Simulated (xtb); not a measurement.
Calculation of the molecule and its ions of C$_{3}$H$_{4}$Si

- system: C$_{3}$H$_{4}$Si, multiplicity 3, SMILES C#C[C][SiH3]
- method: GFN2-xTB (xtb 6.7.1)

The geometry was optimised with GFN2-xTB.

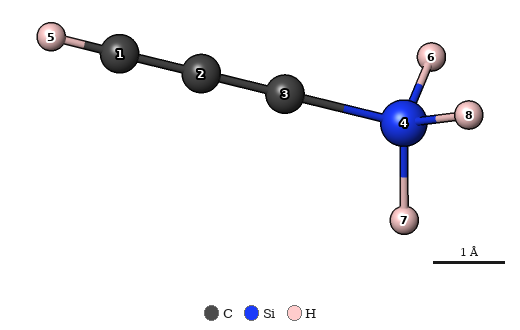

**Figure 1.** The structure (ball-and-stick view, seen at a tilt; atoms are numbered from 1 in the order of the input).

**The input (struc.xyz)**
```
8

C      0.08367000     1.46590800    -2.26032800
C      0.04402000     0.78667900    -1.21214200
C      0.00571400     0.08921000    -0.13654300
Si    -0.05037200    -0.90060200     1.38829300
H      0.11194300     2.03645100    -3.13907100
H     -0.77121400    -0.14441700     2.41950900
H      1.32319200    -1.17076800     1.83003800
H     -0.74695400    -2.16247100     1.11025300
```

Run on 1 thread of Intel Xeon @ 2.70GHz, 189 GiB of memory available, shared host.

Launched with:
```bash
xtb struc.xyz --acc 10 --gfn 2 --uhf 2 --vipea > xtb.out
```

**Log**
```
* xtb version 6.7.1
   ID    Z sym.   atoms
    1    6 C      1-3
    2   14 Si     4
    3    1 H      5-8

           -------------------------------------------------
          |                Calculation Setup                |
           -------------------------------------------------

          program call               : xtb struc.xyz --acc 10 --gfn 2 --uhf 2 --vipea
          coordinate file            : struc.xyz
          omp threads                :                     1

           -------------------------------------------------
          |                 G F N 2 - x T B                 |
           -------------------------------------------------

      * Hamiltonian:
        H0-scaling (s, p, d)           1.850000    2.230000    2.230000
        zeta-weighting                 0.500000
      * Dispersion:
        s8                             2.700000
        a1                             0.520000
        a2                             5.000000
        s9                             5.000000
      * Repulsion:
        kExp                           1.500000    1.000000
        rExp                           1.000000
      * Coulomb:
        alpha                          2.000000
        third order                    shell-resolved
        anisotropic                    true
        a3                             3.000000
        a5                             4.000000
        cn-shift                       1.200000
        cn-exp                         4.000000
        max-rad                        5.000000

          ...................................................
          :                      SETUP                      :
          :.................................................:
          :  # basis functions                  26          :
          :  # atomic orbitals                  25          :
          :  # shells                           13          :
          :  # electrons                        20          :
          :  max. iterations                   250          :
          :  Hamiltonian                  GFN2-xTB          :
          :  restarted?                      false          :
          :  GBSA solvation                  false          :
          :  PC potential                    false          :
          :  electronic temp.          300.0000000     K    :
          :  accuracy                   10.0000000          :
          :  -> integral cutoff          0.2000000E+02      :
          :  -> integral neglect         0.1000000E-06      :
          :  -> SCF convergence          0.1000000E-04 Eh   :
          :  -> wf. convergence          0.1000000E-02 e    :
          :  Broyden damping             0.4000000          :
          :  net charge                          0          :
          :  unpaired electrons                  2          :
          ...................................................

 iter      E             dE          RMSdq      gap      omega  full diag
   1    -10.1645114 -0.101645E+02  0.797E+00    4.23       0.0  T
   2    -10.1929696 -0.284583E-01  0.452E+00    3.87       1.0  T
   3    -10.0589570  0.134013E+00  0.371E+00    4.39       1.0  T
   4    -10.1939375 -0.134980E+00  0.125E+00    4.57       1.0  T
   5    -10.2061958 -0.122584E-01  0.539E-01    4.36       1.0  T
   6    -10.2068401 -0.644217E-03  0.166E-01    4.36       1.0  T
   7    -10.2070370 -0.196904E-03  0.694E-02    4.35       1.0  T
   8    -10.2070420 -0.502203E-05  0.464E-02    4.35       1.0  T
   9    -10.2070421 -0.737365E-07  0.148E-02    4.35       2.4  T
  10    -10.2070425 -0.413221E-06  0.525E-03    4.35       6.7  T
  11    -10.2070426 -0.963252E-07  0.230E-03    4.35      15.3  T

   *** convergence criteria satisfied after 11 iterations ***

         #    Occupation            Energy/Eh            Energy/eV
      -------------------------------------------------------------
         1        2.0000           -0.7051535             -19.1882
       ...           ...                  ...                  ...
         5        2.0000           -0.4528414             -12.3224
         6        2.0000           -0.4528414             -12.3224
         7        2.0000           -0.4334166             -11.7939
         8        2.0000           -0.4198995             -11.4260
         9        2.0000           -0.4198958             -11.4259
        10        1.0000           -0.3314188              -9.0184
        11        1.0000           -0.3314178              -9.0183 (HOMO)
        12                         -0.1717367              -4.6732 (LUMO)
        13                         -0.1694197              -4.6101
        14                         -0.1694102              -4.6099
        15                         -0.1160298              -3.1573
        16                         -0.1160137              -3.1569
       ...                                ...                  ...
        25                          1.4055506              38.2470
      -------------------------------------------------------------
                  HL-Gap            0.1596811 Eh            4.3451 eV
             Fermi-level           -0.3136173 Eh           -8.5340 eV

 transition dipole moment (au) for excitation:          10          11
     X       Y       Z
   0.0349   0.0168   0.0121  total (au/Debye):    0.041   0.103
 dE (eV)             :    0.000
 oscillator strength :  0.15125E-08

 SCC (total)                   0 d,  0 h,  0 min,  0.006 sec
 SCC setup                      ...        0 min,  0.000 sec (  1.599%)
 Dispersion                     ...        0 min,  0.000 sec (  1.352%)
 classical contributions        ...        0 min,  0.000 sec (  0.282%)
 integral evaluation            ...        0 min,  0.001 sec ( 13.711%)
 iterations                     ...        0 min,  0.003 sec ( 45.920%)
 molecular gradient             ...        0 min,  0.001 sec ( 19.178%)
 printout                       ...        0 min,  0.001 sec ( 17.811%)

         :::::::::::::::::::::::::::::::::::::::::::::::::::::
         ::                     SUMMARY                     ::
         :::::::::::::::::::::::::::::::::::::::::::::::::::::
         :: total energy              -9.987621153935 Eh    ::
         :: gradient norm              0.000072625046 Eh/a0 ::
         :: HOMO-LUMO gap              4.345144298487 eV    ::
         ::.................................................::
         :: SCC energy               -10.207045351352 Eh    ::
         :: -> isotropic ES            0.009844799272 Eh    ::
         :: -> anisotropic ES          0.000214243351 Eh    ::
         :: -> anisotropic XC          0.015771783275 Eh    ::
         :: -> dispersion             -0.004160931623 Eh    ::
         :: repulsion energy           0.219424197417 Eh    ::
         :: add. restraining           0.000000000000 Eh    ::
         :: total charge               0.000000000000 e     ::
         :::::::::::::::::::::::::::::::::::::::::::::::::::::

           -------------------------------------------------
          |        vertical delta SCC IP calculation        |
           -------------------------------------------------

 iter      E             dE          RMSdq      gap      omega  full diag
   1     -9.6900505 -0.969005E+01  0.274E+00    0.00       0.0  T
   2     -9.5378280  0.152222E+00  0.385E+00    0.00       1.0  T
   3     -9.7152709 -0.177443E+00  0.211E+00    0.00       1.0  T
   4     -9.7308715 -0.156005E-01  0.181E+00    0.00       1.0  T
   5     -9.7300904  0.781116E-03  0.173E+00    0.00       1.0  T
   6     -9.7379613 -0.787094E-02  0.131E+00    0.00       1.0  T
   7     -9.7497292 -0.117679E-01  0.270E-01    0.00       1.0  T
   8     -9.7498967 -0.167529E-03  0.128E-01    0.00       1.0  T
   9     -9.7500072 -0.110486E-03  0.277E-02    0.00       1.3  T
  10     -9.7500138 -0.658504E-05  0.647E-03    0.00       5.5  T
  11     -9.7500139 -0.113844E-06  0.135E-03    0.00      26.3  T
     SCC iter.                  ...        0 min,  0.002 sec
     gradient                   ...        0 min,  0.001 sec
------------------------------------------------------------------------
empirical IP shift (eV):    4.8455
delta SCC IP (eV):    7.5909
------------------------------------------------------------------------
           -------------------------------------------------
          |        vertical delta SCC EA calculation        |
           -------------------------------------------------

 iter      E             dE          RMSdq      gap      omega  full diag
   1    -10.2554325 -0.102554E+02  0.492E+00    4.93       0.0  T
   2    -10.3713624 -0.115930E+00  0.641E+00    2.57       1.0  T
   3    -10.3992252 -0.278627E-01  0.508E+00    2.93       1.0  T
   4    -10.3581245  0.411007E-01  0.493E+00    2.16       1.0  T
   5    -10.3851114 -0.269869E-01  0.141E+00    3.28       1.0  T
   6    -10.4065581 -0.214467E-01  0.555E-01    3.03       1.0  T
   7    -10.4083801 -0.182195E-02  0.445E-01    3.01       1.0  T
   8    -10.4082835  0.965699E-04  0.231E-01    3.00       1.0  T
   9    -10.4084454 -0.161885E-03  0.404E-02    3.05       1.0  T
  10    -10.4084459 -0.519361E-06  0.147E-02    3.05       2.4  T
  11    -10.4084459 -0.449563E-07  0.225E-03    3.05      15.7  T
  12    -10.4084460 -0.109717E-07  0.106E-03    3.05      33.4  T
     SCC iter.                  ...        0 min,  0.002 sec
     gradient                   ...        0 min,  0.001 sec
------------------------------------------------------------------------
empirical EA shift (eV):    4.8455
delta SCC EA (eV):    0.6350
------------------------------------------------------------------------
           -------------------------------------------------
          |                Property Printout                |
           -------------------------------------------------

    * Orbital Energies and Occupations

         #    Occupation            Energy/Eh            Energy/eV
      -------------------------------------------------------------
         1        2.0000           -0.4746971             -12.9172
         2        2.0000           -0.3606685              -9.8143
         3        2.0000           -0.3233499              -8.7988
         4        2.0000           -0.2720670              -7.4033
         5        2.0000           -0.2325006              -6.3267
         6        2.0000           -0.2324938              -6.3265
         7        2.0000           -0.1969174              -5.3584
         8        2.0000           -0.1886742              -5.1341
         9        2.0000           -0.1886742              -5.1341
        10        1.5001           -0.0706034              -1.9212
        11        1.4999           -0.0706030              -1.9212 (HOMO)
        12                          0.0415156               1.1297 (LUMO)
        13                          0.0593897               1.6161
        14                          0.0594023               1.6164
        15                          0.1251285               3.4049
        16                          0.1251445               3.4054
        17                          0.2396170               6.5203
        18                          0.2396283               6.5206
        19                          0.3229035               8.7867
        20                          0.5369074              14.6100
        21                          0.7896927              21.4886
        22                          0.8824391              24.0124
       ...                                ...                  ...
        25                          1.6617889              45.2196
      -------------------------------------------------------------
                  HL-Gap            0.1121186 Eh            3.0509 eV
             Fermi-level           -0.0425734 Eh           -1.1585 eV

     #   Z          covCN         q      C6AA      α(0)
     1   6 C        1.911    -0.256    38.811    10.061
     2   6 C        1.962    -0.056    32.589     9.219
     3   6 C        1.866    -0.276    39.534    10.156
     4  14 Si       3.635     0.342   101.656    19.339
     5   1 H        0.928    -0.057     4.260     3.228
     6   1 H        0.917    -0.232    13.609     5.770
     7   1 H        0.917    -0.232    13.609     5.770
     8   1 H        0.917    -0.232    13.609     5.770

 Mol. C6AA /au·bohr⁶  :       1704.388986
 Mol. C8AA /au·bohr⁸  :      51925.208653
 Mol. α(0) /au        :         69.312562

Wiberg/Mayer (AO) data.
largest (>0.10) Wiberg bond orders for each atom

 ---------------------------------------------------------------------------
     #   Z sym  total        # sym  WBO       # sym  WBO       # sym  WBO
 ---------------------------------------------------------------------------
     1   6 C    3.455 --     2 C    2.169     5 H    0.977     3 C    0.161
                             4 Si   0.139
     2   6 C    3.979 --     1 C    2.169     3 C    1.757
     3   6 C    3.349 --     2 C    1.757     4 Si   1.354     1 C    0.161
     4  14 Si   4.075 --     3 C    1.354     7 H    0.848     8 H    0.848
                             6 H    0.848     1 C    0.139
     5   1 H    0.995 --     1 C    0.977
     6   1 H    0.940 --     4 Si   0.848
     7   1 H    0.940 --     4 Si   0.848
     8   1 H    0.940 --     4 Si   0.848
 ---------------------------------------------------------------------------

Topologies differ in total number of bonds
Writing topology from bond orders to xtbtopo.mol

molecular dipole:
                 x           y           z       tot (Debye)
 q only:       -0.007      -0.114       0.176
   full:       -0.023      -0.364       0.561       1.701
molecular quadrupole (traceless):
                xx          xy          yy          xz          yz          zz
 q only:        7.720      -0.387       0.870       0.596      10.594      -8.590
  q+dip:        3.061      -0.161       0.347       0.248       4.201      -3.408
   full:        5.086      -0.262       0.575       0.405       6.980      -5.661

           -------------------------------------------------
          | TOTAL ENERGY              -10.189024543333 Eh   |
          | GRADIENT NORM               0.081026542062 Eh/α |
          | HOMO-LUMO GAP               3.050901397058 eV   |
           -------------------------------------------------

------------------------------------------------------------------------
------------------------------------------------------------------------
 total:
 *  cpu-time:     0 d,  0 h,  0 min,  0.025 sec
 * ratio c/w:     1.000 speedup
 SCF:
 *  cpu-time:     0 d,  0 h,  0 min,  0.014 sec
 * ratio c/w:     1.000 speedup
```

**Results in brief**

| quantity | value |
| --- | --- |
| outcome | converged |
| electrons treated | 20 |
| total energy | −9.987621 hartree |
| dispersion energy | −0.004161 hartree |
| basis functions | 26 |
| peak memory | 0.071 GiB |

Settings chosen away from the usual ones: method = gfn2-xtb; task = vipea; x = {"accuracy": 10}; geo = {"prev": "A"}. These settings are looser than, or depart from, a standard set-up, so the numbers are not reference values for this system. The record of the run, not the program, notes: no spin polarisation: high-spin states lie too high.
